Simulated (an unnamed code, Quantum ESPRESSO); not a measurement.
**CoSi2 [001], fluorite: uniaxial strain and lateral response**

The c axis is held at a set length while the cell relaxes sideways. How do the lateral strain and the stress follow? The strained cell has c along the load; unstrained it is a = 3.7547 Å, b = 3.7547 Å, c = 5.3099 Å, α = 90.00°, β = 90.00°, γ = 90.00°, with 6 atoms.

Calculated with Quantum ESPRESSO 7.5, PBEsol, GBRV 1.5 ultrasoft potentials, cutoff 680 eV, Fermi–Dirac smearing 0.05 eV, k-mesh 12×12×8, no spin polarisation, no spin-orbit coupling.

Relaxed positions at 0 %:

```csv
atom,x,y,z
Co,0.0000,0.0000,0.0000
Co,0.5000,0.5000,0.5000
Si,0.5000,0.0000,0.2500
Si,0.5000,0.0000,0.7500
Si,0.0000,0.5000,0.7500
Si,0.0000,0.5000,0.2500
```

```
ε_c (%)   a (Å)   c (Å)  ε_a (%)  σ (GPa, tension positive)
     −3  3.7975  5.1506    1.141                      −4.89
     −2  3.7828  5.2037    0.748                      −3.09
     −1  3.7684  5.2568    0.366                      −1.45
      0  3.7542  5.3099   −0.012                       0.00
      1  3.7403  5.3630   −0.383                       1.44
      3  3.7127  5.4692   −1.119                       3.90
```

**Question.** Fit both responses and give the free strain and the stress at +2 %, a row left out above.

Least squares with y = y0 + y1 ε + y2 ε² (ε in %) gives ε_a = −0.012 + (−0.3762) ε + (0.0025) ε² and σ = 0.04 + (1.460) ε + (−0.059) ε² GPa. The linear terms put the ratio of free to applied strain at −0.376 and the Young modulus at 146 GPa.

At +2 % the free strain comes out as −0.754 %. The run itself gives −0.754 %, so the estimate misses by 0.000 %, a rounding's worth.

The stress comes out as 2.73 GPa. The run itself gives 2.69 GPa, so the estimate misses by 0.04 GPa; the fitted rows themselves lie up to 0.04 GPa off the law.

Along a cube axis ν = C12/(C11 + C12) and Y = (C11 − C12)(C11 + 2C12)/(C11 + C12), so C11 = Y(1 − ν)/[(1 + ν)(1 − 2ν)] = 267 GPa and C12 = 161 GPa.

The negative ε² term means that the crystal stiffens in compression and softens in tension.

The same fit over all rows at other levels or in other programs gives the strain ratio = −0.376 with PBEsol (unnamed code) and −0.368 with PBEsol (Quantum ESPRESSO, PseudoDojo).

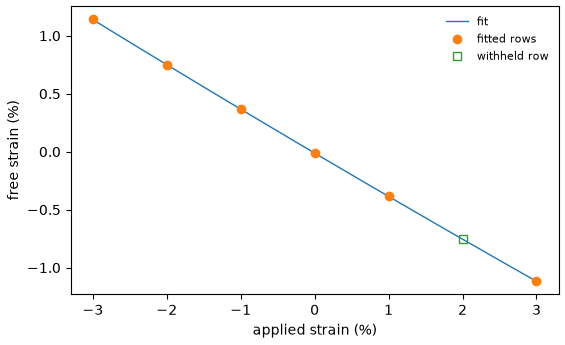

The fitted law, the rows behind it and the withheld row.

Measured cost of this study's runs, whether or not they are used above (cell relaxation, PBEsol, CoSi2), on shared hosts:

| program | atoms | k-mesh | cutoff | hardware | runs | wall time |
| --- | --- | --- | --- | --- | --- | --- |
| unnamed code | 3 | 14×14×14 | 600 eV | 4 threads of Arm Neoverse V1 | 1 | 7.8 s |
| unnamed code | 6 | 12×12×8 | 600 eV | 4 threads of Arm Neoverse V1 | 7 | 19 to 34 s each |

[Logs are printed without paths, hosts, clocks, repeated set-up lines and the standing remarks that a program may print on its own settings, such as how far it seeks lower states.]
